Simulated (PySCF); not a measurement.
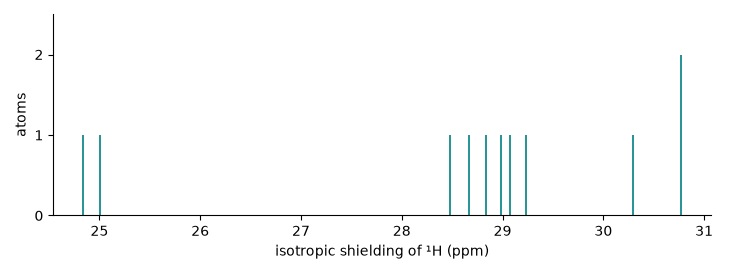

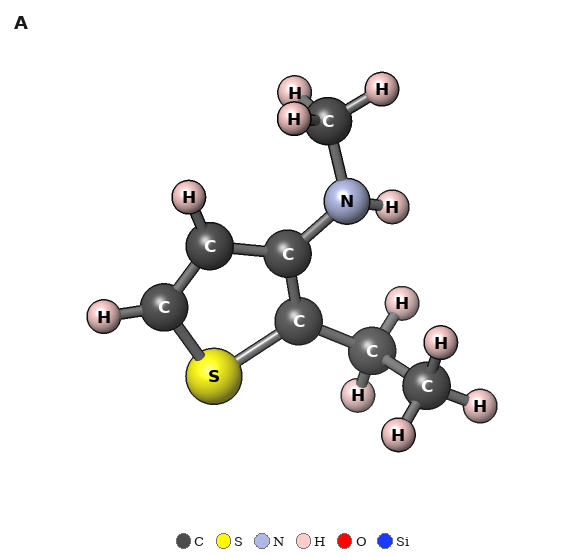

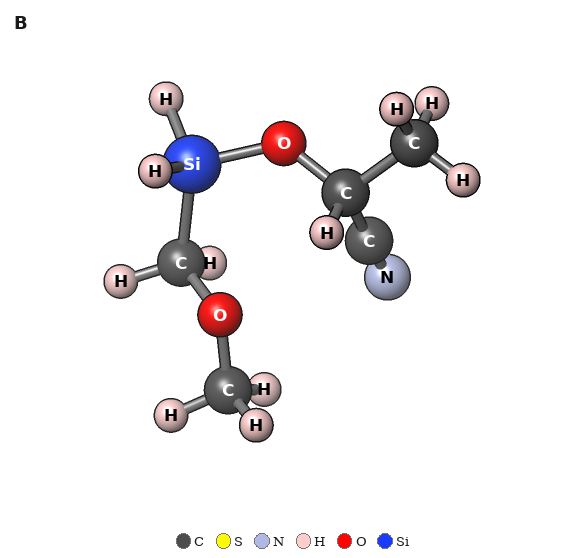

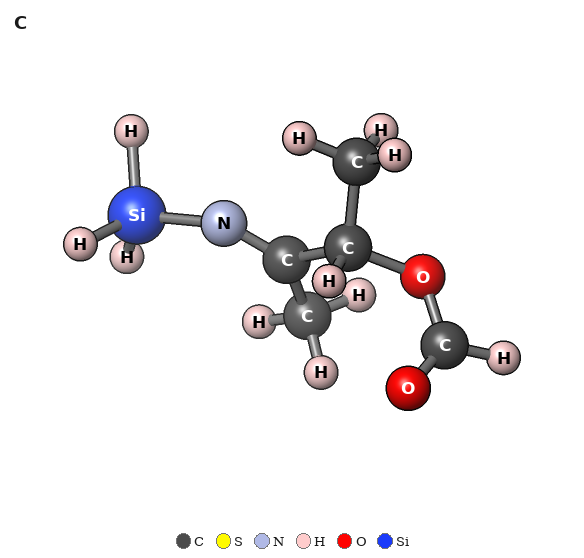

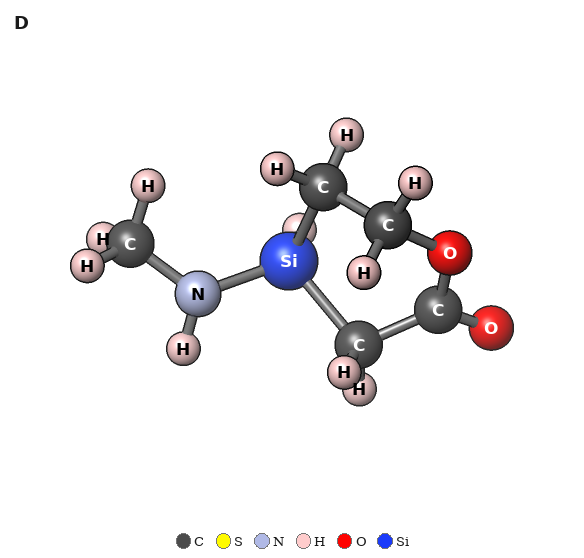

The sticks are computed shieldings of one of the molecules, for one fixed geometry (GFN2-xTB) with near-equal lines merged to their mean. Low shielding means a high chemical shift. Method: GIAO PBE0/pcSseg-1 NMR shielding, non-relativistic, gas phase (PySCF 2.14.0).

> Match the spectrum to a structure.

A, `CCc1sccc1NC`. Its 11 H atoms give lines at 24.84, 25.01, 28.48, 28.67, 28.84, 28.99, 29.07, 29.23, 30.30, 30.77 (2 atoms) ppm.

The geometry is semi-empirical. Around Si such bond lengths and angles can be off by a tenth of an ångström or more and by several degrees, and values that hang on the shape move with them.

Cost: 4 timed runs behind this (PBE0/pcSseg-1 NMR shielding; inputs of 20 atoms) took 36 to 53 s of wall time each, on one thread of Arm Neoverse V1 or Arm Neoverse V2. The hosts were shared, so the times are rough.
